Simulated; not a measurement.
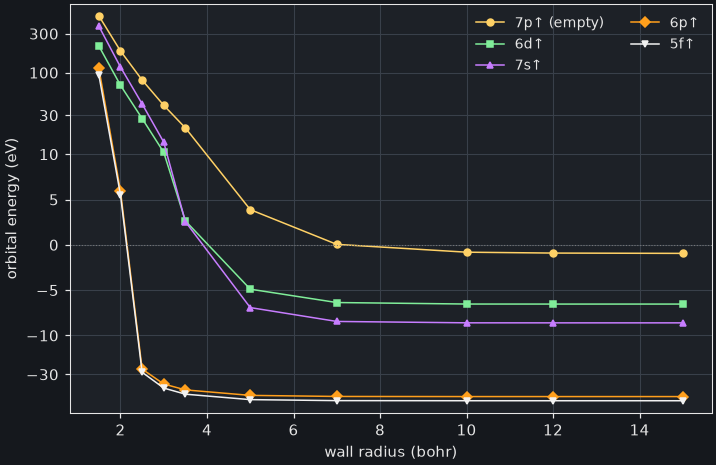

The neutral roentgenium atom in the configuration [Rn] 5f14 6d10 7s1 (high spin). It is put inside a hard spherical wall of varying radius. Level of theory: scalar-relativistic Kohn-Sham, PBE, spin-polarised, spherical densities, finite nucleus. Computed with the in-house radial solver. The plot shows the outer orbital energies (spin up), on a scale that is linear within ±10 eV and logarithmic beyond.

### Describe the level shifts under confinement.

The levels rise as the wall closes in: 7p↑ goes from −0.943 eV at 15 bohr to 495.8 eV at 1.5 bohr and passes zero between 10 and 7 bohr. On compression 6d↑ drops below 7s↑ between 3.5 and 3 bohr; the level of higher l rises less. The fastest to rise is 7p↑ (by 496.7 eV), the slowest 5f↑ (by 156.6 eV): the wall presses hardest on the most extended orbitals.

Run times: 10 timed runs behind this took 0.34 to 0.41 s of wall time each (median 0.38 s), on one thread (processor not recorded).
